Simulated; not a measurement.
# Barriers and T(E) in Si/GaP/CoSi2, part 5 of 6

Aim: where the metal's Fermi level sits in the semiconductor's gap in Si/GaP/CoSi2, and what the stack passes. The semiconductor is Si diamond(111), undoped, with its far face capped by hydrogen, and the metal is CoSi2 fluorite(111), with GaP zinc blende(111) between them (whole bilayers). After relaxation the nearest pair at the metal is Si–Ga at 2.48 Å, along the normal. The common net has a side of 3.896 Å, which strains the semiconductor by +0.7 %, the layer between by +0.0 % and the metal by +2.8 %, against typed lattice constants near PBE's. The first steps treat the bulk crystals alone.

PBE DFT, plane waves, PAW files (the session's first sound run).

So far. Step 4 (Relaxing the interfaces): The largest force component on a free atom ends at 0.034 eV/Å. At one or more of this run's solves the program warned of density in the dipole ramp over its bound, where dipole, forces and levels can be off. Step 5 (The contact's transmission, atomic planes in the …): The semiconductor's channels close between -0.40 and +0.20 eV.

**6. The contact's transmission, atomic planes in the barrier 6, gap between the electrodes 11.92 Å**

Level of this step: PBE DFT, plane waves, PAW files; ballistic transmission by layer matching between semi-infinite leads.

System of this step: Si/GaP/CoSi2. The cell holds 54 atoms: 38 Si, 3 P, 3 Ga, 9 Co and 1 H. Its edges and angles: a = 3.896 Å, b = 3.896 Å, c = 96.044 Å, α = 90.0°, β = 90.0°, γ = 120.0°. Regions: left electrode, 20 atoms (20 Si); barrier, 6 atoms (3 P and 3 Ga); right electrode, 27 atoms (18 Si and 9 Co). Vacuum lies along c.

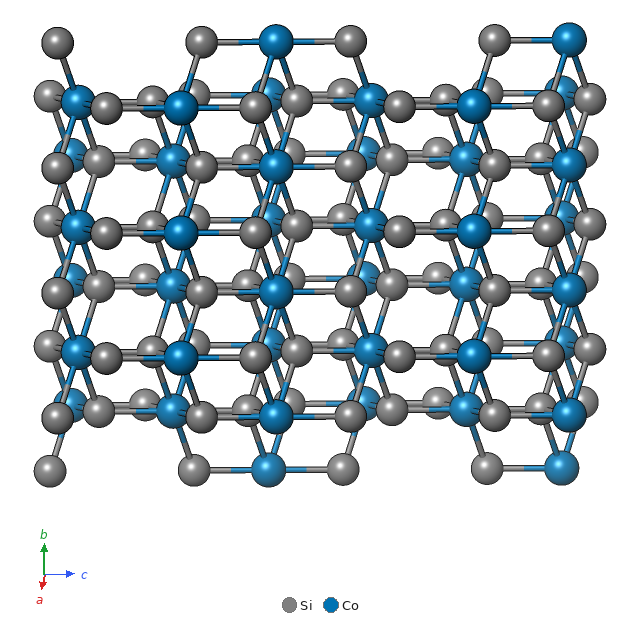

The cell of this step (silicon grey, phosphorus orange, gallium red, cobalt blue, hydrogen green). Drawn is a stretch of 17 Å of the 68 Å that the atoms span along c, seen along the normal of the bc plane, with neighbouring cells across it.

A thicker layer between them.

The input, input.yaml:

```yaml
crystal:
  lattice:
    - [3.896, 0.0, 0.0]
    - [-1.948, 3.3740349731, 0.0]
    - [0.0, 0.0, 96.0437444177]
  atoms:
    - { symbol: Si, position: [0.66666667, 0.33333333, 0.161384795] }
    - { symbol: Si, position: [0.0, 0.0, 0.1694997203] }
    - { symbol: Si, position: [0.0, 0.0, 0.1941731646] }
    - { symbol: Si, position: [0.33333333, 0.66666667, 0.2022880899] }
    - { symbol: Si, position: [0.33333333, 0.66666667, 0.2269615342] }
    - { symbol: Si, position: [0.66666667, 0.33333333, 0.2350764595] }
    - { symbol: Si, position: [0.66666667, 0.33333333, 0.2597499038] }
    - { symbol: Si, position: [0.0, 0.0, 0.2678648291] }
    - { symbol: Si, position: [0.0, 0.0, 0.2925382734] }
    - { symbol: Si, position: [0.33333333, 0.66666667, 0.3006531987] }
    - { symbol: Si, position: [0.33333333, 0.66666667, 0.325326643] }
    - { symbol: Si, position: [0.66666667, 0.33333333, 0.3334415684] }
    - { symbol: Si, position: [0.66666667, 0.33333333, 0.3581150126] }
    - { symbol: Si, position: [0.0, 0.0, 0.366229938] }
    - { symbol: Si, position: [0.0, 0.0, 0.3909033822] }
    - { symbol: Si, position: [0.33333333, 0.66666667, 0.3990183076] }
    - { symbol: Si, position: [0.33333333, 0.66666667, 0.4236917518] }
    - { symbol: Si, position: [0.66666667, 0.33333333, 0.4318066772] }
    - { symbol: Si, position: [0.66666667, 0.33333333, 0.4564309145] }
    - { symbol: Si, position: [0.0, 0.0, 0.4641431771] }
    - { symbol: P, position: [0.0, 0.0, 0.4879332214] }
    - { symbol: Ga, position: [0.33333333, 0.66666667, 0.4963894144] }
    - { symbol: P, position: [0.33333333, 0.66666667, 0.5209341823] }
    - { symbol: Ga, position: [0.66666667, 0.33333333, 0.529438327] }
    - { symbol: P, position: [0.66666667, 0.33333333, 0.5539904517] }
    - { symbol: Ga, position: [0.0, 0.0, 0.56251989] }
    - { symbol: Si, position: [0.0, 0.0, 0.5882938364] }
    - { symbol: Co, position: [0.33333333, 0.66666667, 0.5943675639] }
    - { symbol: Si, position: [0.66666667, 0.33333333, 0.6009847012] }
    - { symbol: Si, position: [0.33333333, 0.66666667, 0.6176095919] }
    - { symbol: Co, position: [0.66666667, 0.33333333, 0.6251251708] }
    - { symbol: Si, position: [0.0, 0.0, 0.6326407496] }
    - { symbol: Si, position: [0.66666667, 0.33333333, 0.6492656403] }
    - { symbol: Co, position: [0.0, 0.0, 0.6567812192] }
    - { symbol: Si, position: [0.33333333, 0.66666667, 0.664296798] }
    - { symbol: Si, position: [0.0, 0.0, 0.6809216887] }
    - { symbol: Co, position: [0.33333333, 0.66666667, 0.6884372676] }
    - { symbol: Si, position: [0.66666667, 0.33333333, 0.6959528464] }
    - { symbol: Si, position: [0.33333333, 0.66666667, 0.7125777371] }
    - { symbol: Co, position: [0.66666667, 0.33333333, 0.720093316] }
    - { symbol: Si, position: [0.0, 0.0, 0.7276088948] }
    - { symbol: Si, position: [0.66666667, 0.33333333, 0.7442337855] }
    - { symbol: Co, position: [0.0, 0.0, 0.7517493644] }
    - { symbol: Si, position: [0.33333333, 0.66666667, 0.7592649432] }
    - { symbol: Si, position: [0.0, 0.0, 0.7758898339] }
    - { symbol: Co, position: [0.33333333, 0.66666667, 0.7834054128] }
    - { symbol: Si, position: [0.66666667, 0.33333333, 0.7909209916] }
    - { symbol: Si, position: [0.33333333, 0.66666667, 0.8075458823] }
    - { symbol: Co, position: [0.66666667, 0.33333333, 0.8150614612] }
    - { symbol: Si, position: [0.0, 0.0, 0.82257704] }
    - { symbol: Si, position: [0.66666667, 0.33333333, 0.8392019307] }
    - { symbol: Co, position: [0.0, 0.0, 0.8467175096] }
    - { symbol: Si, position: [0.33333333, 0.66666667, 0.8542330884] }
    - { symbol: H, position: [0.66666667, 0.33333333, 0.1457669116] }
kpoints:
  mp_grid: { grid: [8, 8, 1] }
scf:
  occupations: { method: fermi_dirac, width: 0.1 }
  max_iter: 150
hamiltonian:
  xc: pbe
efield:
  axis: 3
  dipole_correction: true
output:
  transmission:
    kmesh: [12, 12]
    e_range: [-2.5, 2.5]
    de: 0.05
    leads: [[8, 10], [39, 42]]
  dos: { projected: true, e_range: [-6, 5], de: 0.05 }
  write_potential: true
  write_density: true
  volumetric_format: npy
```

Launch:

```console
$ dft run input.yaml --threads 8 --pin off --max-ram 24576MiB --backend cpu --events-out ev --progress --plain --runs-dir out
```

Numbers of over 12 decimals in the logs are rounded to 6 here.

The log of the run:

```text
[...]
Crystal: 54 atoms, lattice volume = 1262.518 Å³
Basis set: ecut = 420 eV, 24981 PW (Γ)
Bands: 234, of which v1, the nominal top of the filled ones, is band 180 counted from 1 (179 counted from 0)
Symmetry: 6 space group operations
[...]
k-points: 10 of 64 (time reversal used)
[...]
SCF iter   1: F=—  HF=-83940.957372 eV  |F-HF|=—  |Δ(HF+E_count)|=         —  Δρ=6.15e-3  dr2=1.51e1  ethr=1.77e-3  p=-0.072 e·Å  D=-1.03e-2 V/Å  ΔV_dip=0.99 eV  dr2_dipole=3.74e0  V_vac-E_F(+/−)=4.60/3.62 eV  ⟨swp⟩=9.2  Hψ=12612  notcnv=0  defer=75
[...]
SCF iter  14: F=-83940.857413 eV  HF=-83940.857413 eV  |F-HF|=7.12e-8  |Δ(HF+E_count)|=   6.21e-7  Δρ=1.15e-6  dr2=9.59e-8  ethr=2.78e-11  p=-0.050 e·Å  D=-7.21e-3 V/Å  ΔV_dip=0.69 eV  dr2_dipole=3.25e-10  V_vac-E_F(+/−)=4.96/4.27 eV  ⟨swp⟩=14.4  Hψ=11221  notcnv=0
SCF 1 converged in 14 iterations: F = -83940.857413 eV  dr2 = 9.59e-8
[...]
transmission: 149 of 1444 steps passed
transmission: 301 of 1444 steps passed
[...]
transmission: 1444 of 1444 steps passed
[...]
SCF converged after 14 iterations
Free energy (F): -83940.857413 eV
[...]
Internal energy: -83940.459685 eV  (E = F + TS)
E sigma→0 (E₀):  -83940.658549 eV
Entropy (-TS):   -0.397728 eV (-7.365 meV/atom)
Fermi energy:    5.039167 eV
Dipole field:    D = -0.007219 V/Å  (p = -0.050371 e·Å, saw-weighted, corrected)
Work function:   Φ+ = 4.9575 eV   Φ− = 4.2642 eV
[...]
--- Band table (eV; the first three rows and the last of 10) ---
  k-point 0: bands = [... 176 lower, 5.8869, 5.9440, 6.0125, 6.0903, 6.1914, 6.1914, 6.1923, 6.2977, ... 50 higher]
  k-point 1: bands = [... 176 lower, 5.8099, 5.9784, 6.0657, 6.1002, 6.2359, 6.4163, 6.4511, 6.4637, ... 50 higher]
  k-point 2: bands = [... 176 lower, 4.9126, 5.0214, 5.2146, 5.5237, 5.5484, 5.6012, 5.7990, 5.8054, ... 50 higher]
  k-point 9: bands = [... 176 lower, 4.2772, 4.3853, 4.5030, 4.5968, 4.6119, 4.6401, 4.6467, 5.1370, ... 50 higher]
--- Transmission ---
  basis      : 121 plane waves across, 76 finite elements along
  points     : 19, standing for a mesh of 12 x 12
[...]
channels       : 0.000000e0 a spin
[...]
slowest decay  : 0.0917 /Å at (0.0000, 0.0000)
[...]
channels       : 1.354167e0 a spin
[...]
slowest decay  : 0.1418 /Å at (0.5000, 0.0000)
  junction   : crystal 0 to crystal 1, 29.67 to 67.64 Å
    transmission   : 0.000000e0 a spin
[...]
```

The job ended after 4.3 min (8 threads of Arm Neoverse V2, shared host; peak memory 11 GiB; 32 min of CPU time).

Numbers from this step:

```
free energy                      : -83940.8574 eV
Fermi energy                     : 5.039 eV
potential step in the lower lead : 30.8 meV
potential step in the upper lead : 8.5 meV
work function, upper face        : 4.958 eV
work function, lower face        : 4.264 eV
dipole moment                    : -0.05037 e·Å
dipole field                     : -0.007219 V/Å
```

One spin. Table of transmission, zone mean by energy, zero at the Fermi level:

```csv
energy (eV),"transmission, zone mean"
-2.5000,0.494
-2.2500,0.449
-2.0000,0.234
-1.7500,0.180
-1.5000,0.106
-1.2500,0.0203
-1.0000,0.00459
-0.7500,0.00160
-0.5000,2.9e-4
-0.2500,0
0.0000,0
0.2500,0
0.5000,5.3e-4
0.7500,0.00310
1.0000,4.9e-4
1.2500,0.0308
1.5000,0.167
1.7500,0.257
2.0000,0.338
2.2500,0.496
2.5000,0.696
```

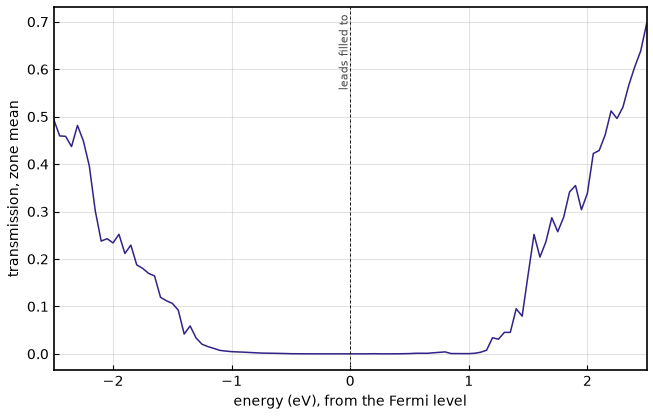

Transmission, zone mean, plotted against energy.

One spin. Table of open channels, zone mean by energy, zero at the Fermi level:

```csv
energy (eV),lower lead,upper lead
-2.5000,1.76,1.27
-2.2500,1.59,1.23
-2.0000,1.55,1.42
-1.7500,1.34,1.94
-1.5000,0.938,1.94
-1.2500,0.646,1.49
-1.0000,0.354,1.63
-0.7500,0.146,1.88
-0.5000,0.0625,1.79
-0.2500,0,1.62
0.0000,0,1.35
0.2500,0.0417,1.15
0.5000,0.208,0.986
0.7500,0.5,0.722
1.0000,0.757,0.597
1.2500,1.19,0.569
1.5000,1.65,0.882
1.7500,1.90,0.965
2.0000,2.24,1.34
2.2500,1.91,1.58
2.5000,1.87,1.83
```

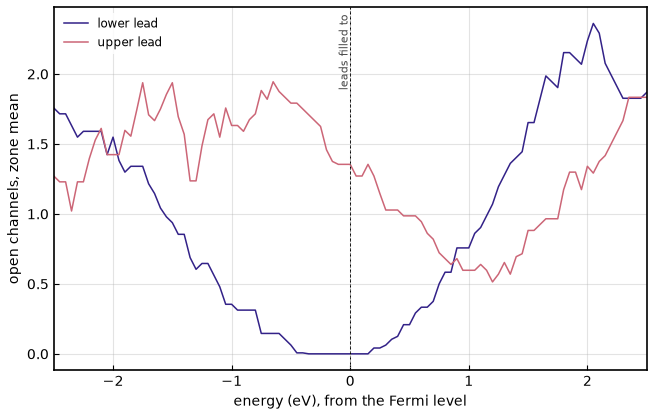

Open channels, zone mean, plotted against energy.

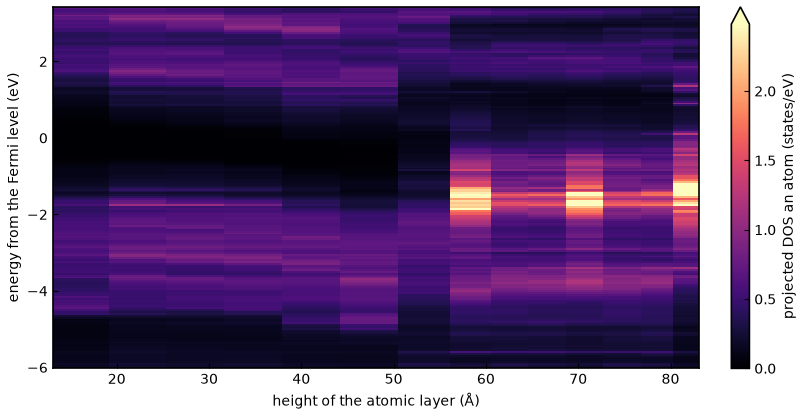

Projected DOS an atom over height of the atomic layer and energy from the Fermi level. Layers: H Si Si Si Si Si Si Si Si Si Si Si Si Si Si Si Si Si Si Si Si P Ga P Ga P Ga Si Co Si Si Co Si Si Co Si Si Co Si Si Co Si Si Co Si Si Co Si Si Co Si Si Co Si; projections on atoms miss part of the total, and the computed bands can run out at the top of the range; a column is the mean of 4 neighbouring layers, the last of those left over.

The semiconductor's channels close between -0.40 and +0.20 eV. In the worse lead the potential repeats within 31 meV, which the program flags as too much for a lead, so the lead is short or a field runs through it.

**7. The contact's transmission, atomic planes in the barrier 8, gap between the electrodes 15.1 Å**

System of this step: Si/GaP/CoSi2. The cell holds 56 atoms: 38 Si, 4 P, 4 Ga, 9 Co and 1 H. Its edges and angles: a = 3.896 Å, b = 3.896 Å, c = 99.219 Å, α = 90.0°, β = 90.0°, γ = 120.0°. Regions: left electrode, 20 atoms (20 Si); barrier, 8 atoms (4 P and 4 Ga); right electrode, 27 atoms (18 Si and 9 Co). Vacuum lies along c.

A thicker layer between them.

The input, input.yaml:

```yaml
crystal:
  lattice:
    - [3.896, 0.0, 0.0]
    - [-1.948, 3.3740349731, 0.0]
    - [0.0, 0.0, 99.2185923044]
  atoms:
    - { symbol: Si, position: [0.66666667, 0.33333333, 0.1562207207] }
    - { symbol: Si, position: [0.0, 0.0, 0.1640759805] }
    - { symbol: Si, position: [0.0, 0.0, 0.1879599111] }
    - { symbol: Si, position: [0.33333333, 0.66666667, 0.1958151709] }
    - { symbol: Si, position: [0.33333333, 0.66666667, 0.2196991015] }
    - { symbol: Si, position: [0.66666667, 0.33333333, 0.2275543613] }
    - { symbol: Si, position: [0.66666667, 0.33333333, 0.2514382919] }
    - { symbol: Si, position: [0.0, 0.0, 0.2592935516] }
    - { symbol: Si, position: [0.0, 0.0, 0.2831774823] }
    - { symbol: Si, position: [0.33333333, 0.66666667, 0.291032742] }
    - { symbol: Si, position: [0.33333333, 0.66666667, 0.3149166727] }
    - { symbol: Si, position: [0.66666667, 0.33333333, 0.3227719324] }
    - { symbol: Si, position: [0.66666667, 0.33333333, 0.346655863] }
    - { symbol: Si, position: [0.0, 0.0, 0.3545111228] }
    - { symbol: Si, position: [0.0, 0.0, 0.3783950534] }
    - { symbol: Si, position: [0.33333333, 0.66666667, 0.3862503132] }
    - { symbol: Si, position: [0.33333333, 0.66666667, 0.4101342438] }
    - { symbol: Si, position: [0.66666667, 0.33333333, 0.4179895036] }
    - { symbol: Si, position: [0.66666667, 0.33333333, 0.4418258018] }
    - { symbol: Si, position: [0.0, 0.0, 0.4492912834] }
    - { symbol: P, position: [0.0, 0.0, 0.4723200815] }
    - { symbol: Ga, position: [0.33333333, 0.66666667, 0.480505689] }
    - { symbol: P, position: [0.33333333, 0.66666667, 0.5042650606] }
    - { symbol: Ga, position: [0.66666667, 0.33333333, 0.5124970853] }
    - { symbol: P, position: [0.66666667, 0.33333333, 0.5362635784] }
    - { symbol: Ga, position: [0.0, 0.0, 0.544495603] }
    - { symbol: P, position: [0.0, 0.0, 0.5682620961] }
    - { symbol: Ga, position: [0.33333333, 0.66666667, 0.5765186051] }
    - { symbol: Si, position: [0.33333333, 0.66666667, 0.6014678234] }
    - { symbol: Co, position: [0.66666667, 0.33333333, 0.6073472006] }
    - { symbol: Si, position: [0.0, 0.0, 0.6137525993] }
    - { symbol: Si, position: [0.66666667, 0.33333333, 0.6298455182] }
    - { symbol: Co, position: [0.0, 0.0, 0.6371206096] }
    - { symbol: Si, position: [0.33333333, 0.66666667, 0.6443957011] }
    - { symbol: Si, position: [0.0, 0.0, 0.6604886199] }
    - { symbol: Co, position: [0.33333333, 0.66666667, 0.6677637114] }
    - { symbol: Si, position: [0.66666667, 0.33333333, 0.6750388029] }
    - { symbol: Si, position: [0.33333333, 0.66666667, 0.6911317217] }
    - { symbol: Co, position: [0.66666667, 0.33333333, 0.6984068132] }
    - { symbol: Si, position: [0.0, 0.0, 0.7056819047] }
    - { symbol: Si, position: [0.66666667, 0.33333333, 0.7217748235] }
    - { symbol: Co, position: [0.0, 0.0, 0.729049915] }
    - { symbol: Si, position: [0.33333333, 0.66666667, 0.7363250064] }
    - { symbol: Si, position: [0.0, 0.0, 0.7524179253] }
    - { symbol: Co, position: [0.33333333, 0.66666667, 0.7596930167] }
    - { symbol: Si, position: [0.66666667, 0.33333333, 0.7669681082] }
    - { symbol: Si, position: [0.33333333, 0.66666667, 0.783061027] }
    - { symbol: Co, position: [0.66666667, 0.33333333, 0.7903361185] }
    - { symbol: Si, position: [0.0, 0.0, 0.79761121] }
    - { symbol: Si, position: [0.66666667, 0.33333333, 0.8137041288] }
    - { symbol: Co, position: [0.0, 0.0, 0.8209792203] }
    - { symbol: Si, position: [0.33333333, 0.66666667, 0.8282543118] }
    - { symbol: Si, position: [0.0, 0.0, 0.8443472306] }
    - { symbol: Co, position: [0.33333333, 0.66666667, 0.8516223221] }
    - { symbol: Si, position: [0.66666667, 0.33333333, 0.8588974135] }
    - { symbol: H, position: [0.66666667, 0.33333333, 0.1411025865] }
kpoints:
  mp_grid: { grid: [8, 8, 1] }
scf:
  occupations: { method: fermi_dirac, width: 0.1 }
  max_iter: 150
hamiltonian:
  xc: pbe
efield:
  axis: 3
  dipole_correction: true
output:
  transmission:
    kmesh: [12, 12]
    e_range: [-2.5, 2.5]
    de: 0.05
    leads: [[8, 10], [41, 44]]
  dos: { projected: true, e_range: [-6, 5], de: 0.05 }
  write_potential: true
  write_density: true
  volumetric_format: npy
```

The log of the run:

```text
[...]
Crystal: 56 atoms, lattice volume = 1304.252 Å³
Basis set: ecut = 420 eV, 25831 PW (Γ)
Bands: 245, of which v1, the nominal top of the filled ones, is band 189 counted from 1 (188 counted from 0)
Symmetry: 6 space group operations
[...]
k-points: 10 of 64 (time reversal used)
[...]
points     : 19, standing for a mesh of 12 x 12
[...]
channels       : 0.000000e0 a spin
[...]
slowest decay  : 0.0920 /Å at (0.0000, 0.0000)
[...]
channels       : 1.354167e0 a spin
[...]
slowest decay  : 0.1416 /Å at (0.5000, 0.0000)
  junction   : crystal 0 to crystal 1, 29.67 to 70.82 Å
    transmission   : 0.000000e0 a spin
[...]
[key lines of the parts left out:]
SCF converged after 14 iterations
Free energy (F): -88480.400186 eV
Fermi energy:    5.124808 eV
Dipole field:    D = -0.006949 V/Å  (p = -0.050090 e·Å, saw-weighted, corrected)
Work function:   Φ+ = 4.9554 eV   Φ− = 4.2660 eV
```

Wall time 4.6 min (8 threads); peak memory 11 GiB; 34 min of CPU time.

The semiconductor's channels close between -0.40 and +0.20 eV. In the worse lead the potential repeats within 32 meV, which the program flags as too much for a lead, so the lead is short or a field runs through it.

**8. Side by side**

Times are for 8 threads of Arm Neoverse V2, shared host. The series side by side:

```csv
no.,gap between the electrodes (Å),potential step in the lower lead (meV),time,memory (GiB)
1,8.75,29.1,3.4 min,9.9
2,11.92,30.8,4.3 min,11
3,15.1,31.5,4.6 min,11
```

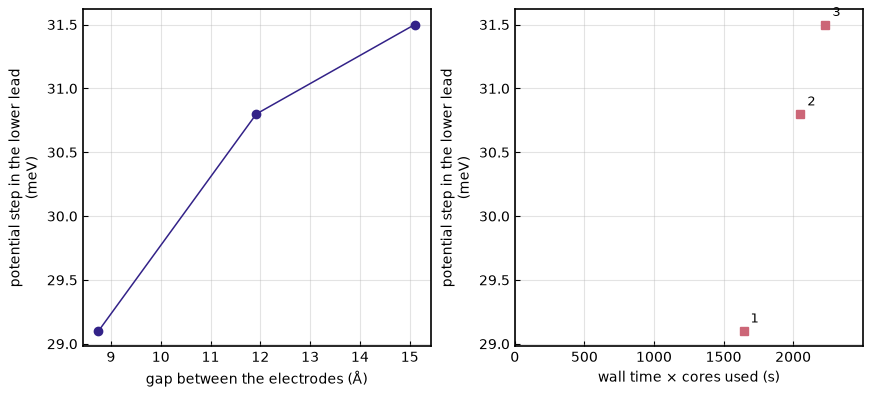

The series as plots; the last panel sets the first result against cost, with the runs numbered as in the table.

The runs together. Transmission, zone mean against energy, zero at the Fermi level:

```csv
energy (eV),8.75,11.92,15.1
-2.5000,0.574,0.494,0.451
-2.4000,0.634,0.458,0.324
-2.2500,0.388,0.449,0.383
-2.0000,0.177,0.234,0.173
-1.7500,0.145,0.180,0.272
-1.5000,0.125,0.106,0.129
-1.2500,0.0298,0.0203,0.0381
-1.0000,0.00907,0.00459,0.00262
-0.7500,0.00360,0.00160,7.8e-4
-0.5000,6.9e-4,2.9e-4,1.4e-4
-0.2500,0,0,0
0.0000,0,0,0
0.2500,0,0,0
0.5000,0.00152,5.3e-4,6.5e-4
0.7500,0.00459,0.00310,0.00126
1.0000,0.0123,4.9e-4,0.00333
1.2500,0.0239,0.0308,0.0397
1.5000,0.104,0.167,0.157
1.6500,0.286,0.236,0.250
1.7500,0.219,0.257,0.192
2.0000,0.417,0.338,0.299
2.2500,0.574,0.496,0.527
2.4000,0.650,0.605,0.583
2.5000,0.633,0.696,0.622
```

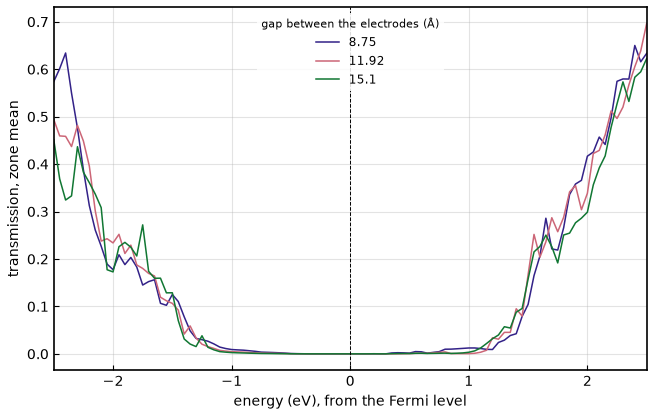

Transmission, zone mean against energy.

[end of part 5 of 6]

[Logs are printed without paths, hosts, clocks, repeated set-up lines and the standing remarks that a program may print on its own settings, such as how far it seeks lower states.]

[Hosts, paths, dates, database ids (printed as entryN), source tags and the programs' standing remarks are cut or masked in the printed files.]
